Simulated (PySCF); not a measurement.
# C₃H₈OSi: core binding energies at several levels of theory, part 3 of 4

PySCF 2.14.0. Atoms count from 0. The steps go on from the part before.

## Step 8: Core-electron binding energies: SCAN, X2C

Job settings and geometry (Å):

```
{"job": {"kind": "xps", "basis": "pcX-1"}, "charge": 0, "multiplicity": 1}
C     -2.242045     0.112852     0.345289
C     -0.758859     0.116491     0.175251
C     -0.078763    -0.859747    -0.436453
O      1.257745    -0.918048    -0.624718
Si     2.387270     0.243624    -0.184959
H     -2.707286     0.992631    -0.130262
H     -2.528116     0.140806     1.410198
H     -2.695438    -0.786030    -0.099195
H     -0.210328     0.976002     0.582221
H     -0.588017    -1.736118    -0.854177
H      3.694005    -0.284595    -0.654992
H      2.077885     1.548288    -0.843057
H      2.399765     0.431996     1.296668
```

Level: delta-SCF UKS SCAN, pcX-1 on the ionised atom, pcseg-1 elsewhere, spin-free X2C.

Standard output:

```text
ground state, core basis on atom 0 (C), 124 functions
  cycle   1  E = -484.26094922  |g| = 6.22e-01
  cycle   2  E = -484.10999031  |g| = 1.07e+00
  cycle   3  E = -484.33789387  |g| = 1.72e-01
  cycle   4  E = -484.34319826  |g| = 7.61e-02
  cycle   5  E = -484.34458272  |g| = 2.83e-02
  cycle   6  E = -484.34479342  |g| = 6.20e-03
  cycle   7  E = -484.34480440  |g| = 4.73e-04
  E(ground) = -484.38494858 Eh
hole in C 1s of atom 0
  cycle   1  E = -473.10458400  |g| = 1.50e+00
  cycle   2  E = -472.53014642  |g| = 1.73e+00
  cycle   3  E = -473.55676631  |g| = 4.69e-01
  cycle   4  E = -473.57058165  |g| = 4.31e-01
  cycle   5  E = -473.65604219  |g| = 5.67e-02
  cycle   6  E = -473.65672154  |g| = 3.68e-02
  cycle   7  E = -473.65736929  |g| = 6.95e-03
  cycle   8  E = -473.65739648  |g| = 3.39e-03
  cycle   9  E = -473.65740759  |g| = 1.28e-03
  cycle  10  E = -473.65740926  |g| = 7.35e-04
  cycle  11  E = -473.65741173  |g| = 3.95e-04
  E(ion) = -473.69680121 Eh   <S^2> = 0.7680   hole on atom = 1.000   binding energy = 290.839 eV
ground state, core basis on atom 1 (C), 124 functions
  cycle   1  E = -484.34513694  |g| = 4.61e-02
  cycle   2  E = -484.34448258  |g| = 6.78e-02
  cycle   3  E = -484.34554130  |g| = 1.81e-02
  cycle   4  E = -484.34562047  |g| = 5.07e-03
  cycle   5  E = -484.34562582  |g| = 1.26e-03
  cycle   6  E = -484.34562798  |g| = 3.42e-04
  E(ground) = -484.38632776 Eh
hole in C 1s of atom 1
  cycle   1  E = -473.11001913  |g| = 1.51e+00
  cycle   2  E = -472.14112534  |g| = 2.00e+00
  cycle   3  E = -473.52395458  |g| = 6.24e-01
  cycle   4  E = -473.60876384  |g| = 4.41e-01
  cycle   5  E = -473.68394016  |g| = 7.83e-02
  cycle   6  E = -473.68613240  |g| = 2.25e-02
  cycle   7  E = -473.68638904  |g| = 8.26e-03
  cycle   8  E = -473.68644263  |g| = 3.07e-03
  cycle   9  E = -473.68645443  |g| = 1.88e-03
  cycle  10  E = -473.68646039  |g| = 9.18e-04
  cycle  11  E = -473.68646122  |g| = 2.92e-04
  E(ion) = -473.72643918 Eh   <S^2> = 0.7839   hole on atom = 1.000   binding energy = 290.070 eV
ground state, core basis on atom 2 (C), 124 functions
  cycle   1  E = -484.34453676  |g| = 5.09e-02
  cycle   2  E = -484.34204276  |g| = 1.08e-01
  cycle   3  E = -484.34510768  |g| = 1.26e-02
  cycle   4  E = -484.34513329  |g| = 6.78e-03
  cycle   5  E = -484.34514330  |g| = 1.22e-03
  cycle   6  E = -484.34514309  |g| = 2.51e-04
  E(ground) = -484.38574801 Eh
hole in C 1s of atom 2
  cycle   1  E = -473.04818580  |g| = 1.51e+00
  cycle   2  E = -471.75696897  |g| = 2.16e+00
  cycle   3  E = -473.50622887  |g| = 4.79e-01
  cycle   4  E = -473.52871481  |g| = 4.30e-01
  cycle   5  E = -473.61305244  |g| = 1.19e-01
  cycle   6  E = -473.61909611  |g| = 2.80e-02
  cycle   7  E = -473.61953566  |g| = 9.12e-03
  cycle   8  E = -473.61966165  |g| = 5.29e-03
  cycle   9  E = -473.61973301  |g| = 3.79e-03
  cycle  10  E = -473.61978670  |g| = 3.40e-03
  cycle  11  E = -473.61980410  |g| = 1.19e-03
  cycle  12  E = -473.61980578  |g| = 3.64e-04
  E(ion) = -473.65953000 Eh   <S^2> = 0.8176   hole on atom = 1.000   binding energy = 291.875 eV
ground state, core basis on atom 3 (O), 124 functions
  cycle   1  E = -484.34786331  |g| = 3.94e-02
  cycle   2  E = -484.34692502  |g| = 6.80e-02
  cycle   3  E = -484.34810859  |g| = 1.54e-02
  cycle   4  E = -484.34815606  |g| = 7.48e-03
  cycle   5  E = -484.34816719  |g| = 1.62e-03
  cycle   6  E = -484.34816746  |g| = 2.17e-04
  E(ground) = -484.38579986 Eh
hole in O 1s of atom 3
  cycle   1  E = -463.73175324  |g| = 2.23e+00
  cycle   2  E = -462.98350192  |g| = 2.31e+00
  cycle   3  E = -464.33004209  |g| = 6.72e-01
  cycle   4  E = -464.39617722  |g| = 5.32e-01
  cycle   5  E = -464.55342891  |g| = 6.51e-02
  cycle   6  E = -464.55489972  |g| = 2.21e-02
  cycle   7  E = -464.55513600  |g| = 6.78e-03
  cycle   8  E = -464.55516773  |g| = 1.74e-03
  cycle   9  E = -464.55517195  |g| = 1.14e-03
  cycle  10  E = -464.55517731  |g| = 9.43e-04
  cycle  11  E = -464.55518543  |g| = 6.60e-04
  cycle  12  E = -464.55518842  |g| = 4.01e-04
  E(ion) = -464.59449203 Eh   <S^2> = 0.7643   hole on atom = 1.000   binding energy = 538.549 eV
ground state, core basis on atom 4 (Si), 136 functions
  cycle   1  E = -484.44305021  |g| = 1.83e-01
  cycle   2  E = -484.44306682  |g| = 4.29e-02
  cycle   3  E = -484.44284443  |g| = 4.67e-02
  cycle   4  E = -484.44317210  |g| = 1.76e-02
  cycle   5  E = -484.44323228  |g| = 4.19e-03
  cycle   6  E = -484.44323714  |g| = 4.38e-04
  E(ground) = -484.44214012 Eh
hole in Si 1s of atom 4
  cycle   1  E = -415.48948167  |g| = 4.35e+00
  cycle   2  E = -414.61915883  |g| = 2.31e+00
  cycle   3  E = -414.53465742  |g| = 1.84e+00
  cycle   4  E = -416.35380293  |g| = 6.35e-01
  cycle   5  E = -416.43845167  |g| = 4.81e-01
  cycle   6  E = -416.52748085  |g| = 1.23e-01
  cycle   7  E = -416.53484644  |g| = 4.94e-02
  cycle   8  E = -416.53600994  |g| = 2.16e-02
  cycle   9  E = -416.53624153  |g| = 3.47e-03
  cycle  10  E = -416.53624854  |g| = 1.04e-03
  cycle  11  E = -416.53624775  |g| = 3.31e-04
  E(ion) = -416.54317294 Eh   <S^2> = 0.7522   hole on atom = 1.000   binding energy = 1847.625 eV
hole in Si 2p of atom 4
  cycle   1  E = -480.14663953  |g| = 1.22e+00
  cycle   2  E = -479.00630782  |g| = 1.42e+00
  cycle   3  E = -480.11110435  |g| = 7.73e-01
  cycle   4  E = -480.42250790  |g| = 2.45e-01
  cycle   5  E = -480.43450000  |g| = 2.35e-01
  cycle   6  E = -480.45788015  |g| = 5.14e-02
  cycle   7  E = -480.45910634  |g| = 2.33e-02
  cycle   8  E = -480.45936550  |g| = 7.93e-03
  cycle   9  E = -480.45939640  |g| = 1.34e-03
  cycle  10  E = -480.45939672  |g| = 4.41e-04
  E(ion) = -480.46921299 Eh   <S^2> = 0.7515   hole on atom = 1.002   binding energy = 108.109 eV
  2p3/2 = 107.847 eV   2p1/2 = 108.470 eV
```

Run time: 26 s. Hardware: 1 thread of Arm Neoverse V2, shared host; peak memory 0.44 GiB.

Binding energies by hole, beside the orbital energy of the ground state; the difference holds orbital relaxation and, for a density functional, its self-interaction error:

```csv
hole,stands for,environment,ΔSCF (eV; 2p as the shell's mean),−ε (eV),⟨S²⟩
C1s on C0,C0,allylic methyl carbon,290.84,273.5,0.768
C1s on C1,C1,β carbon of an enol-ether or enamine type C=C,290.07,273.4,0.784
C1s on C2,C2,alkene carbon bearing oxygen,291.88,275.0,0.818
O1s on O3,O3,"oxygen bonded to C, Si",538.55,517.0,0.764
Si1s on Si4,Si4,"silicon bonded to O, 3 H",1847.63,1794.1,0.752
Si2p on Si4,Si4,"silicon bonded to O, 3 H",108.05,96.9,0.751
```

With the spin-orbit splitting: Si4 2p3/2 107.85, 2p1/2 108.47 eV. The table gives each 2p level as the mean over the whole 2p shell (two parts 2p3/2, one part 2p1/2), which differs a little from the single hole in the log.

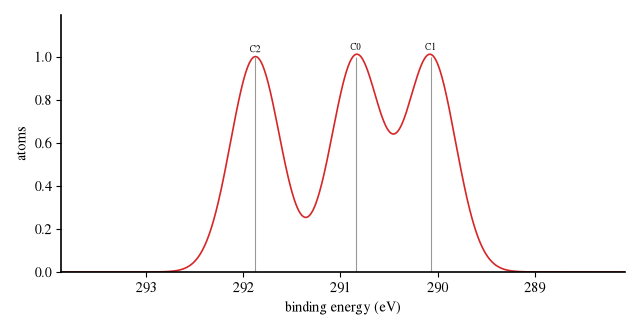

The C1s photoelectron lines, weighted by the number of atoms. Lines are broadened to a width of 0.60 eV (Gaussian).

## Step 9: Core-electron binding energies: SCAN, X2C

Settings changed since step 8:

```diff
@@ -1,2 +1,2 @@
-{"job": {"kind": "xps", "basis": "pcX-1"}, "charge": 0, "multiplicity": 1}
+{"job": {"kind": "xps", "basis": "def2-TZVP"}, "charge": 0, "multiplicity": 1}
 C     -2.242045     0.112852     0.345289
```

With the program's defaults for keys left out, this is: delta-SCF UKS SCAN, def2-TZVP on the ionised atom, pcseg-1 elsewhere, spin-free X2C.

Standard output:

```text
ground state, core basis on atom 0 (C), 131 functions
  cycle   1  E = -484.27613201  |g| = 6.29e-01
  cycle   2  E = -484.12298956  |g| = 1.07e+00
  cycle   3  E = -484.35607695  |g| = 1.68e-01
  cycle   4  E = -484.36099996  |g| = 7.55e-02
  cycle   5  E = -484.36236545  |g| = 2.85e-02
  cycle   6  E = -484.36257853  |g| = 6.48e-03
  cycle   7  E = -484.36259018  |g| = 4.78e-04
  E(ground) = -484.40315718 Eh
hole in C 1s of atom 0
  cycle   1  E = -473.12128776  |g| = 1.46e+00
  cycle   2  E = -472.56344436  |g| = 1.61e+00
  cycle   3  E = -473.53502841  |g| = 5.15e-01
  cycle   4  E = -473.57823786  |g| = 4.22e-01
  cycle   5  E = -473.66029362  |g| = 5.38e-02
  cycle   6  E = -473.66099006  |g| = 3.44e-02
  cycle   7  E = -473.66155278  |g| = 7.52e-03
  cycle   8  E = -473.66158573  |g| = 3.39e-03
  cycle   9  E = -473.66159584  |g| = 1.38e-03
  cycle  10  E = -473.66159977  |g| = 7.73e-04
  cycle  11  E = -473.66160167  |g| = 4.12e-04
  E(ion) = -473.70100199 Eh   <S^2> = 0.7670   hole on atom = 1.000   binding energy = 291.220 eV
ground state, core basis on atom 1 (C), 131 functions
  cycle   1  E = -484.36486666  |g| = 2.27e-02
  cycle   2  E = -484.36468345  |g| = 3.46e-02
  cycle   3  E = -484.36496811  |g| = 9.49e-03
  cycle   4  E = -484.36499070  |g| = 3.20e-03
  cycle   5  E = -484.36499218  |g| = 8.40e-04
  cycle   6  E = -484.36499200  |g| = 2.33e-04
  E(ground) = -484.40617542 Eh
hole in C 1s of atom 1
  cycle   1  E = -473.12739542  |g| = 1.48e+00
  cycle   2  E = -472.16452826  |g| = 1.88e+00
  cycle   3  E = -473.49512540  |g| = 6.73e-01
  cycle   4  E = -473.62670240  |g| = 4.00e-01
  cycle   5  E = -473.68835327  |g| = 8.08e-02
  cycle   6  E = -473.69094689  |g| = 1.94e-02
  cycle   7  E = -473.69114112  |g| = 8.75e-03
  cycle   8  E = -473.69120586  |g| = 3.63e-03
  cycle   9  E = -473.69122608  |g| = 2.14e-03
  cycle  10  E = -473.69123408  |g| = 1.16e-03
  cycle  11  E = -473.69123657  |g| = 3.45e-04
  E(ion) = -473.73123768 Eh   <S^2> = 0.7848   hole on atom = 1.000   binding energy = 290.480 eV
ground state, core basis on atom 2 (C), 131 functions
  cycle   1  E = -484.36642241  |g| = 2.82e-02
  cycle   2  E = -484.36572066  |g| = 5.82e-02
  cycle   3  E = -484.36661017  |g| = 8.48e-03
  cycle   4  E = -484.36662534  |g| = 3.08e-03
  cycle   5  E = -484.36662511  |g| = 8.85e-04
  cycle   6  E = -484.36662563  |g| = 2.81e-04
  E(ground) = -484.40762318 Eh
hole in C 1s of atom 2
  cycle   1  E = -473.07031590  |g| = 1.47e+00
  cycle   2  E = -471.82866892  |g| = 2.02e+00
  cycle   3  E = -473.48658395  |g| = 5.27e-01
  cycle   4  E = -473.54335928  |g| = 4.14e-01
  cycle   5  E = -473.62120548  |g| = 1.26e-01
  cycle   6  E = -473.62804195  |g| = 3.10e-02
  cycle   7  E = -473.62858733  |g| = 1.01e-02
  cycle   8  E = -473.62875584  |g| = 6.55e-03
  cycle   9  E = -473.62884723  |g| = 4.75e-03
  cycle  10  E = -473.62892331  |g| = 4.28e-03
  cycle  11  E = -473.62895013  |g| = 1.39e-03
  cycle  12  E = -473.62895221  |g| = 4.27e-04
  E(ion) = -473.66865054 Eh   <S^2> = 0.8211   hole on atom = 1.000   binding energy = 292.222 eV
ground state, core basis on atom 3 (O), 131 functions
  cycle   1  E = -484.39225118  |g| = 5.92e-02
  cycle   2  E = -484.38911749  |g| = 1.33e-01
  cycle   3  E = -484.39290482  |g| = 1.14e-02
  cycle   4  E = -484.39293298  |g| = 4.57e-03
  cycle   5  E = -484.39293808  |g| = 1.15e-03
  cycle   6  E = -484.39293804  |g| = 3.06e-04
  E(ground) = -484.43124349 Eh
hole in O 1s of atom 3
  cycle   1  E = -463.77120578  |g| = 2.14e+00
  cycle   2  E = -463.05368832  |g| = 2.11e+00
  cycle   3  E = -464.30763682  |g| = 7.33e-01
  cycle   4  E = -464.43502530  |g| = 5.08e-01
  cycle   5  E = -464.57674814  |g| = 7.56e-02
  cycle   6  E = -464.57889734  |g| = 2.16e-02
  cycle   7  E = -464.57913213  |g| = 6.67e-03
  cycle   8  E = -464.57916241  |g| = 1.66e-03
  cycle   9  E = -464.57916760  |g| = 1.16e-03
  cycle  10  E = -464.57917303  |g| = 9.49e-04
  cycle  11  E = -464.57918059  |g| = 6.22e-04
  cycle  12  E = -464.57918484  |g| = 3.50e-04
  E(ion) = -464.61910171 Eh   <S^2> = 0.7642   hole on atom = 1.000   binding energy = 539.116 eV
ground state, core basis on atom 4 (Si), 133 functions
  cycle   1  E = -484.39168507  |g| = 1.07e-01
  cycle   2  E = -484.38644178  |g| = 1.94e-01
  cycle   3  E = -484.39328461  |g| = 3.05e-02
  cycle   4  E = -484.39349135  |g| = 1.01e-02
  cycle   5  E = -484.39351735  |g| = 1.40e-03
  cycle   6  E = -484.39351883  |g| = 4.65e-04
  E(ground) = -484.39326501 Eh
hole in Si 1s of atom 4
  cycle   1  E = -415.42197552  |g| = 2.95e+00
  cycle   2  E = -414.43726895  |g| = 1.97e+00
  cycle   3  E = -414.92009373  |g| = 1.52e+00
  cycle   4  E = -416.22434681  |g| = 4.94e-01
  cycle   5  E = -416.26980193  |g| = 4.33e-01
  cycle   6  E = -416.34328095  |g| = 1.02e-01
  cycle   7  E = -416.34842386  |g| = 4.04e-02
  cycle   8  E = -416.34920837  |g| = 1.74e-02
  cycle   9  E = -416.34935831  |g| = 2.48e-03
  cycle  10  E = -416.34936195  |g| = 8.17e-04
  cycle  11  E = -416.34936212  |g| = 2.76e-04
  E(ion) = -416.35683096 Eh   <S^2> = 0.7520   hole on atom = 1.000   binding energy = 1851.366 eV
hole in Si 2p of atom 4
  cycle   1  E = -480.09799677  |g| = 1.18e+00
  cycle   2  E = -478.89653647  |g| = 1.40e+00
  cycle   3  E = -480.08318972  |g| = 7.24e-01
  cycle   4  E = -480.37504243  |g| = 2.25e-01
  cycle   5  E = -480.38283505  |g| = 2.34e-01
  cycle   6  E = -480.40570880  |g| = 5.38e-02
  cycle   7  E = -480.40713588  |g| = 2.10e-02
  cycle   8  E = -480.40733702  |g| = 7.83e-03
  cycle   9  E = -480.40736923  |g| = 1.20e-03
  cycle  10  E = -480.40736874  |g| = 4.20e-04
  E(ion) = -480.41895801 Eh   <S^2> = 0.7514   hole on atom = 1.003   binding energy = 108.146 eV
  2p3/2 = 107.893 eV   2p1/2 = 108.507 eV
```

It took 30 s on 1 thread of Arm Neoverse V2, shared host; peak memory 0.43 GiB.

The holes in one table. −ε is the ground-state orbital energy:

```csv
hole,stands for,environment,ΔSCF (eV; 2p as the shell's mean),−ε (eV),⟨S²⟩
C1s on C0,C0,allylic methyl carbon,291.22,273.5,0.767
C1s on C1,C1,β carbon of an enol-ether or enamine type C=C,290.48,273.4,0.785
C1s on C2,C2,alkene carbon bearing oxygen,292.22,275.0,0.821
O1s on O3,O3,"oxygen bonded to C, Si",539.12,517.1,0.764
Si1s on Si4,Si4,"silicon bonded to O, 3 H",1851.37,1795.0,0.752
Si2p on Si4,Si4,"silicon bonded to O, 3 H",108.10,96.9,0.751
```

With the spin-orbit splitting: Si4 2p3/2 107.89, 2p1/2 108.51 eV. The table gives each 2p level as the mean over the whole 2p shell (two parts 2p3/2, one part 2p1/2), which differs a little from the single hole in the log.

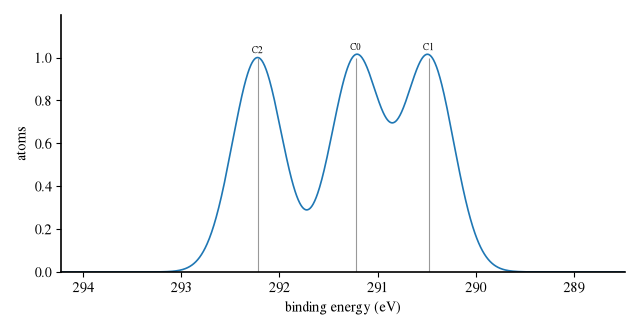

The C1s photoelectron lines, weighted by the number of atoms. Lines are broadened to a width of 0.60 eV (Gaussian).

[end of part 3 of 4]
